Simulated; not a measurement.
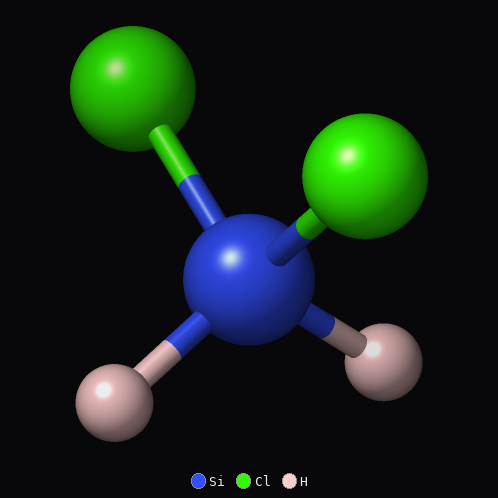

The computed structure is the end point of a PBE0-D4/def2-TZVP optimisation. Properties computed with RKS PBE0-D4/def2-TZVPP.

Computed properties:

The species is Cl2H2Si.
- HOMO energy (Kohn–Sham orbital): −9.10 eV
- LUMO energy (Kohn–Sham orbital): 0.05 eV
- HOMO–LUMO gap: 9.14 eV

Timing: the PBE0-D4/def2-TZVPP run behind this (5 atoms in its input) took 2 s of wall time on 2 threads of Arm Neoverse V1. The host was shared with other jobs. The program was a development build.
